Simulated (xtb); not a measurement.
## C3H9FGe: geometry relaxation (part 2 of 3)

The same run, continued: C3H9FGe, SMILES FCC[CH2][GeH3]; GFN2-xTB (xtb 6.7.1). The geometry comes from this level: GFN2-xTB.

Geometry of the input (Å):
```
F  -1.4385  1.5917  2.2820
C  -1.2061  1.3916  0.9420
C  -0.2337  0.2387  0.7394
C  0.0387  -0.0060  -0.7390
Ge 1.3007  -1.4994  -1.0136
H  -0.8038  2.3320  0.5497
H  -2.1786  1.1842  0.4824
H  -0.6543  -0.6599  1.1976
H  0.6989  0.4704  1.2603
H  0.4466  0.8989  -1.1939
H  -0.8978  -0.2242  -1.2563
H  0.7584  -2.7659  -0.4380
H  2.6074  -1.2217  -0.3462
H  1.5622  -1.7304  -2.4663
```

What the program printed, continued:
```
================
 final structure:
================
$coord
       -2.72491974019653        3.01774402623106        4.30660511940629      f
       -2.27994950840665        2.63025196217888        1.77674146835613      c
       -0.44248282144607        0.45074367820685        1.40280392352871      c
        0.07524471901408       -0.01204052095098       -1.38943257641591      c
        2.45730658510356       -2.83433498131236       -1.91670823102669      ge
       -1.51768971120642        4.40451598767031        1.03030307712554      h
       -4.11603244576230        2.23521994654433        0.90554591973525      h
       -1.23951630065861       -1.24623507462210        2.26936981009031      h
        1.31818896278527        0.88930481904085        2.38952341928641      h
        0.84611292432367        1.69870367332623       -2.24827067101093      h
       -1.69469088925132       -0.42326911174574       -2.36754520048855      h
        1.43974579216186       -5.23245615842859       -0.83127676066474      h
        4.93211881725464       -2.31661171592941       -0.66298492298186      h
        2.94658251354782       -3.26155542747135       -4.66467437493995      h
$end

 Bond Distances (Angstroems)
 ---------------------------
F1-C2=1.3747         C2-F1=1.3747         C2-C3=1.5215         C2-H6=1.0956         C2-H7=1.0956         C3-C2=1.5215
C3-C4=1.5226         C3-H8=1.0930         C3-H9=1.0930         C4-C3=1.5226         C4-Ge5=1.9742        C4-H10=1.0920
C4-H11=1.0920        Ge5-C4=1.9742        Ge5-H12=1.4934       Ge5-H13=1.4934       Ge5-H14=1.4942       H6-C2=1.0956
H7-C2=1.0956         H8-C3=1.0930         H9-C3=1.0930         H10-C4=1.0920        H11-C4=1.0920        H12-Ge5=1.4934
H13-Ge5=1.4934       H14-Ge5=1.4942
 C  H  Rav=1.0935 sigma=0.0015  Rmin=1.0920  Rmax=1.0956     6
 C  C  Rav=1.5220 sigma=0.0006  Rmin=1.5215  Rmax=1.5226     2
 F  C  Rav=1.3747 sigma=0.0000  Rmin=1.3747  Rmax=1.3747     1
 Ge H  Rav=1.4937 sigma=0.0004  Rmin=1.4934  Rmax=1.4942     3
 Ge C  Rav=1.9742 sigma=0.0000  Rmin=1.9742  Rmax=1.9742     1

 selected bond angles (degree)
 --------------------
C3-C2-F1=110.44                H6-C2-F1=106.64                H6-C2-C3=111.56                H7-C2-F1=106.64
H7-C2-C3=111.56                H7-C2-H6=109.78                C4-C3-C2=111.29                H8-C3-C2=108.76
H8-C3-C4=110.15                H9-C3-C2=108.77                H9-C3-C4=110.14                H9-C3-H8=107.64
Ge5-C4-C3=111.95               H10-C4-C3=109.74               H10-C4-Ge5=109.26              H11-C4-C3=109.74
H11-C4-Ge5=109.26              H11-C4-H10=106.76              H12-Ge5-C4=110.99              H13-Ge5-C4=111.00
H13-Ge5-H12=107.53             H14-Ge5-C4=111.26              H14-Ge5-H12=107.95             H14-Ge5-H13=107.95

 selected dihedral angles (degree)
 ---------------------------------
C4-C3-C2-F1=179.96            C4-C3-C2-H6=298.37            C4-C3-C2-H7= 61.54            H8-C3-C2-F1= 58.43
H8-C3-C2-H6=176.85            H8-C3-C2-H7=300.02            H9-C3-C2-F1=301.47            H9-C3-C2-H6= 59.89
H9-C3-C2-H7=183.06            Ge5-C4-C3-C2=179.99           Ge5-C4-C3-H8=300.70           Ge5-C4-C3-H9= 59.28
H10-C4-C3-C2= 58.50           H10-C4-C3-H8=179.21           H10-C4-C3-H9=297.79           H11-C4-C3-C2=301.49
H11-C4-C3-H8= 62.20           H11-C4-C3-H9=180.77           H12-Ge5-C4-C3= 59.82          H12-Ge5-C4-H10=181.59
H12-Ge5-C4-H11=298.05         H13-Ge5-C4-C3=300.29          H13-Ge5-C4-H10= 62.06         H13-Ge5-C4-H11=178.52
H14-Ge5-C4-C3=180.06          H14-Ge5-C4-H10=301.82         H14-Ge5-C4-H11= 58.29
           -------------------------------------------------
          |                Final Singlepoint                |
           -------------------------------------------------

          ...................................................
          :                      SETUP                      :
          :.................................................:
          :  # basis functions                  35          :
          :  # atomic orbitals                  34          :
          :  # shells                           20          :
          :  # electrons                        32          :
          :  max. iterations                   250          :
          :  Hamiltonian                  GFN2-xTB          :
          :  restarted?                      false          :
          :  GBSA solvation                  false          :
          :  PC potential                    false          :
          :  electronic temp.          300.0000000     K    :
          :  accuracy                    1.0000000          :
          :  -> integral cutoff          0.2500000E+02      :
          :  -> integral neglect         0.1000000E-07      :
          :  -> SCF convergence          0.1000000E-05 Eh   :
          :  -> wf. convergence          0.1000000E-03 e    :
          :  Broyden damping             0.4000000          :
          :  net charge                          0          :
          :  unpaired electrons                  0          :
          ...................................................

 iter      E             dE          RMSdq      gap      omega  full diag
   1    -17.8172740 -0.178173E+02  0.438E-05    8.14       0.0  T
   2    -17.8172740 -0.916600E-12  0.146E-05    8.14    1833.8  T
   3    -17.8172740 -0.547118E-12  0.196E-05    8.14    1362.0  T

   *** convergence criteria satisfied after 3 iterations ***

         #    Occupation            Energy/Eh            Energy/eV
      -------------------------------------------------------------
         1        2.0000           -0.8041959             -21.8833
       ...           ...                  ...                  ...
        10        2.0000           -0.4775338             -12.9944
        11        2.0000           -0.4638680             -12.6225
        12        2.0000           -0.4623233             -12.5805
        13        2.0000           -0.4433970             -12.0654
        14        2.0000           -0.4432554             -12.0616
        15        2.0000           -0.4411383             -12.0040
        16        2.0000           -0.4236924             -11.5293 (HOMO)
        17                         -0.1243838              -3.3847 (LUMO)
        18                         -0.1092235              -2.9721
        19                         -0.1084603              -2.9514
        20                          0.0059073               0.1607
        21                          0.0067257               0.1830
       ...                                ...                  ...
        34                          1.1738833              31.9430
      -------------------------------------------------------------
                  HL-Gap            0.2993086 Eh            8.1446 eV
             Fermi-level           -0.2740381 Eh           -7.4570 eV

 SCC (total)                   0 d,  0 h,  0 min,  0.011 sec
 SCC setup                      ...        0 min,  0.000 sec (  1.531%)
 Dispersion                     ...        0 min,  0.000 sec (  0.709%)
 classical contributions        ...        0 min,  0.000 sec (  0.279%)
 integral evaluation            ...        0 min,  0.002 sec ( 18.857%)
 iterations                     ...        0 min,  0.003 sec ( 26.657%)
 molecular gradient             ...        0 min,  0.005 sec ( 49.754%)
 printout                       ...        0 min,  0.000 sec (  1.843%)

         :::::::::::::::::::::::::::::::::::::::::::::::::::::
         ::                     SUMMARY                     ::
         :::::::::::::::::::::::::::::::::::::::::::::::::::::
         :: total energy             -17.656033409218 Eh    ::
         :: gradient norm              0.000023084624 Eh/a0 ::
         :: HOMO-LUMO gap              8.144601475981 eV    ::
         ::.................................................::
         :: SCC energy               -17.817270281011 Eh    ::
         :: -> isotropic ES            0.013880555852 Eh    ::
         :: -> anisotropic ES          0.001446269653 Eh    ::
         :: -> anisotropic XC          0.001697587585 Eh    ::
         :: -> dispersion             -0.007239850788 Eh    ::
         :: repulsion energy           0.161236871793 Eh    ::
         :: add. restraining           0.000000000000 Eh    ::
         :: total charge              -0.000000000000 e     ::
         :::::::::::::::::::::::::::::::::::::::::::::::::::::

           -------------------------------------------------
          |                Property Printout                |
           -------------------------------------------------

    * Orbital Energies and Occupations

         #    Occupation            Energy/Eh            Energy/eV
      -------------------------------------------------------------
         1        2.0000           -0.8041959             -21.8833
       ...           ...                  ...                  ...
         4        2.0000           -0.6008188             -16.3491
         5        2.0000           -0.5792658             -15.7626
         6        2.0000           -0.5518366             -15.0162
         7        2.0000           -0.5388788             -14.6636
         8        2.0000           -0.5261338             -14.3168
         9        2.0000           -0.5087297             -13.8432
        10        2.0000           -0.4775338             -12.9944
        11        2.0000           -0.4638680             -12.6225
        12        2.0000           -0.4623233             -12.5805
        13        2.0000           -0.4433970             -12.0654
        14        2.0000           -0.4432554             -12.0616
        15        2.0000           -0.4411383             -12.0040
        16        2.0000           -0.4236924             -11.5293 (HOMO)
        17                         -0.1243838              -3.3847 (LUMO)
        18                         -0.1092235              -2.9721
        19                         -0.1084603              -2.9514
        20                          0.0059073               0.1607
        21                          0.0067257               0.1830
        22                          0.0216850               0.5901
        23                          0.0454748               1.2374
        24                          0.1098180               2.9883
        25                          0.1359140               3.6984
        26                          0.1467747               3.9939
        27                          0.1735933               4.7237
       ...                                ...                  ...
        34                          1.1738833              31.9430
      -------------------------------------------------------------
                  HL-Gap            0.2993086 Eh            8.1446 eV
             Fermi-level           -0.2740381 Eh           -7.4570 eV

     #   Z          covCN         q      C6AA      α(0)
     1   9 f        0.784    -0.259    11.863     4.068
     2   6 c        3.609     0.109    19.275     6.341
     3   6 c        3.822    -0.061    21.655     6.622
     4   6 c        3.713    -0.097    22.494     6.777
     5  32 ge       3.726     0.089   170.045    23.410
     6   1 h        0.924     0.047     2.360     2.403
     7   1 h        0.924     0.047     2.360     2.403
     8   1 h        0.924     0.051     2.310     2.377
     9   1 h        0.924     0.051     2.310     2.377
    10   1 h        0.924     0.036     2.501     2.473
    11   1 h        0.924     0.036     2.501     2.473
    12   1 h        0.939    -0.016     3.354     2.863
    13   1 h        0.939    -0.016     3.354     2.863
    14   1 h        0.939    -0.016     3.339     2.857

 Mol. C6AA /au·bohr⁶  :       2000.179186
 Mol. C8AA /au·bohr⁸  :      69145.866162
 Mol. α(0) /au        :         70.307093

Wiberg/Mayer (AO) data.
largest (>0.10) Wiberg bond orders for each atom

 ---------------------------------------------------------------------------
     #   Z sym  total        # sym  WBO       # sym  WBO       # sym  WBO
 ---------------------------------------------------------------------------
     1   9 f    0.994 --     2 c    0.934
     2   6 c    3.897 --     3 c    1.001     6 h    0.972     7 h    0.972
                             1 f    0.934
     3   6 c    3.994 --     4 c    1.016     2 c    1.001     9 h    0.973
                             8 h    0.973
     4   6 c    3.989 --     3 c    1.016    10 h    0.965    11 h    0.965
                             5 ge   0.897
     5  32 ge   3.568 --     4 c    0.897    13 h    0.868    12 h    0.868
                            14 h    0.866
     6   1 h    0.998 --     2 c    0.972
     7   1 h    0.998 --     2 c    0.972
     8   1 h    0.997 --     3 c    0.973
     9   1 h    0.997 --     3 c    0.973
    10   1 h    0.999 --     4 c    0.965
    11   1 h    0.999 --     4 c    0.965
    12   1 h    1.000 --     5 ge   0.868
    13   1 h    1.000 --     5 ge   0.868
    14   1 h    0.997 --     5 ge   0.866
 ---------------------------------------------------------------------------

Topologies differ in total number of bonds
Writing topology from bond orders to xtbtopo.mol

molecular dipole:
                 x           y           z       tot (Debye)
 q only:        0.254      -0.260      -0.785
   full:        0.022       0.021      -0.819       2.082
molecular quadrupole (traceless):
                xx          xy          yy          xz          yz          zz
 q only:        1.800       1.200       1.755       3.538      -3.864      -3.555
  q+dip:        2.907       3.974       2.084       5.646      -6.106      -4.990
   full:        2.539       3.121       1.978       5.191      -5.651      -4.518

           -------------------------------------------------
          |                Geometry Summary                 |
           -------------------------------------------------

      molecular mass/u    :      136.7296278
   center of mass at/Å    :        0.3786739      -0.4448317      -0.1551962
  moments of inertia/u·Å² :        0.3366695E+02   0.5884041E+03   0.6067478E+03
rotational constants/cm⁻¹ :        0.5007176E+00   0.2864975E-01   0.2778359E-01

 * 13 selected distances

     #   Z          #   Z                                           value/Å
     1   9 f        2   6 c                                       1.3746757
     2   6 c        3   6 c                                       1.5214531
     3   6 c        4   6 c                                       1.5225962
     4   6 c        5  32 ge                                      1.9741634 (max)
     2   6 c        6   1 h                                       1.0955660
     2   6 c        7   1 h                                       1.0955672
     3   6 c        8   1 h                                       1.0929702
     3   6 c        9   1 h                                       1.0929677
     4   6 c       10   1 h                                       1.0920155
     4   6 c       11   1 h                                       1.0920154 (min)
     5  32 ge      12   1 h                                       1.4934219
     5  32 ge      13   1 h                                       1.4934199
     5  32 ge      14   1 h                                       1.4942326

 * 5 distinct bonds (by element types)

   Z      Z             #   av. dist./Å        max./Å        min./Å
   1 H    6 C           6     1.0935170     1.0955672     1.0920154
   6 C    6 C           2     1.5220247     1.5225962     1.5214531
   6 C    9 F           1     1.3746757     1.3746757     1.3746757
   1 H   32 Ge          3     1.4936915     1.4942326     1.4934199
   6 C   32 Ge          1     1.9741634     1.9741634     1.9741634

optimized geometry written to: xtbopt.coord

           -------------------------------------------------
          | TOTAL ENERGY              -17.656033409218 Eh   |
          | GRADIENT NORM               0.000023084624 Eh/α |
          | HOMO-LUMO GAP               8.144601475981 eV   |
           -------------------------------------------------

------------------------------------------------------------------------
------------------------------------------------------------------------
 total:
 *  cpu-time:     0 d,  0 h,  0 min,  0.137 sec
 * ratio c/w:     0.619 speedup
 SCF:
 *  cpu-time:     0 d,  0 h,  0 min,  0.020 sec
 * ratio c/w:     0.375 speedup
 ANC optimizer:
 *  cpu-time:     0 d,  0 h,  0 min,  0.095 sec
 * ratio c/w:     0.993 speedup
```

Standard error:
```
normal termination of xtb
```

Trajectory as extended XYZ (Å, eV, eV/Å), 6 frames, from step=0 to step=5:
```
14
Properties=species:S:1:pos:R:3 step=0 energy=-480.44507
F    -1.4385    1.5917    2.2820
C    -1.2061    1.3916    0.9420
C    -0.2337    0.2387    0.7394
C     0.0387   -0.0060   -0.7390
Ge    1.3007   -1.4994   -1.0136
H    -0.8038    2.3320    0.5497
H    -2.1786    1.1842    0.4824
H    -0.6543   -0.6599    1.1976
H     0.6989    0.4704    1.2603
H     0.4466    0.8989   -1.1939
H    -0.8978   -0.2242   -1.2563
H     0.7584   -2.7659   -0.4380
H     2.6074   -1.2217   -0.3462
H     1.5622   -1.7304   -2.4663
14
Properties=species:S:1:pos:R:3 step=1 energy=-480.44509
F    -1.4399    1.5934    2.2809
C    -1.2061    1.3917    0.9413
C    -0.2339    0.2388    0.7403
C     0.0388   -0.0051   -0.7376
Ge    1.2985   -1.4997   -1.0141
H    -0.8033    2.3315    0.5480
H    -2.1783    1.1835    0.4810
H    -0.6550   -0.6596    1.1986
H     0.6985    0.4707    1.2614
H     0.4461    0.9003   -1.1923
H    -0.8979   -0.2234   -1.2546
H     0.7621   -2.7684   -0.4370
H     2.6072   -1.2256   -0.3490
H     1.5631   -1.7280   -2.4669
14
Properties=species:S:1:pos:R:3 step=2 energy=-480.44513
F    -1.4406    1.5946    2.2801
C    -1.2062    1.3917    0.9408
C    -0.2339    0.2387    0.7410
C     0.0391   -0.0060   -0.7367
Ge    1.3000   -1.4994   -1.0141
H    -0.8031    2.3312    0.5470
H    -2.1781    1.1832    0.4803
H    -0.6553   -0.6596    1.1996
H     0.6982    0.4706    1.2624
H     0.4467    0.8993   -1.1915
H    -0.8977   -0.2238   -1.2538
H     0.7610   -2.7678   -0.4386
H     2.6088   -1.2251   -0.3490
H     1.5611   -1.7274   -2.4676
14
Properties=species:S:1:pos:R:3 step=3 energy=-480.44514
F    -1.4414    1.5958    2.2795
C    -1.2063    1.3918    0.9405
C    -0.2339    0.2386    0.7418
C     0.0396   -0.0062   -0.7359
Ge    1.3001   -1.4999   -1.0141
H    -0.8032    2.3310    0.5462
H    -2.1780    1.1830    0.4796
H    -0.6554   -0.6595    1.2004
H     0.6980    0.4706    1.2636
H     0.4473    0.8991   -1.1907
H    -0.8969   -0.2243   -1.2534
H     0.7610   -2.7687   -0.4395
H     2.6091   -1.2246   -0.3498
H     1.5599   -1.7266   -2.4680
14
Properties=species:S:1:pos:R:3 step=4 energy=-480.44514
F    -1.4418    1.5965    2.2792
C    -1.2064    1.3918    0.9403
C    -0.2340    0.2386    0.7421
C     0.0396   -0.0063   -0.7355
Ge    1.3003   -1.4998   -1.0142
H    -0.8031    2.3309    0.5456
H    -2.1780    1.1829    0.4793
H    -0.6556   -0.6595    1.2007
H     0.6978    0.4706    1.2642
H     0.4475    0.8989   -1.1901
H    -0.8969   -0.2241   -1.2531
H     0.7616   -2.7687   -0.4398
H     2.6096   -1.2255   -0.3503
H     1.5595   -1.7263   -2.4683
14
Properties=species:S:1:pos:R:3 step=5 energy=-480.44515
F    -1.4420    1.5969    2.2790
C    -1.2065    1.3919    0.9402
C    -0.2341    0.2385    0.7423
C     0.0398   -0.0064   -0.7353
Ge    1.3003   -1.4999   -1.0143
H    -0.8031    2.3308    0.5452
H    -2.1781    1.1828    0.4792
H    -0.6559   -0.6595    1.2009
H     0.6976    0.4706    1.2645
H     0.4477    0.8989   -1.1897
H    -0.8968   -0.2240   -1.2529
H     0.7619   -2.7689   -0.4399
H     2.6100   -1.2259   -0.3508
H     1.5593   -1.7259   -2.4684
```

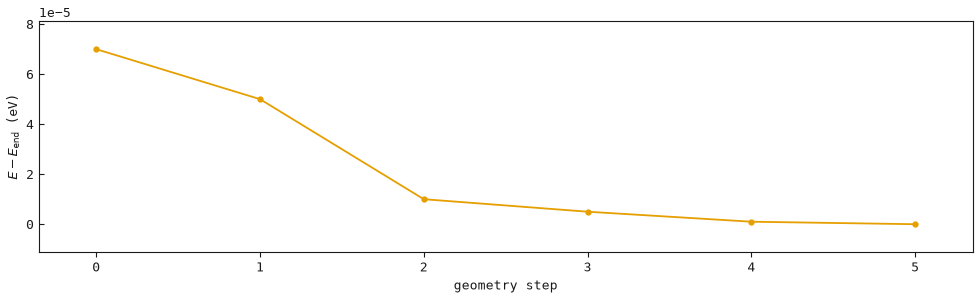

Progress of the relaxation, step by step (steps are counted from 0). After 5 geometry steps the energy has fallen by next to nothing (0.0 eV). H13 moves most after the best rigid fit: 0.007 Å. Largest moves by element: H 0.007 Å, F 0.006 Å, C 0.004 Å, Ge 0.001 Å. (Atoms are counted from 1 in the order of the input.)
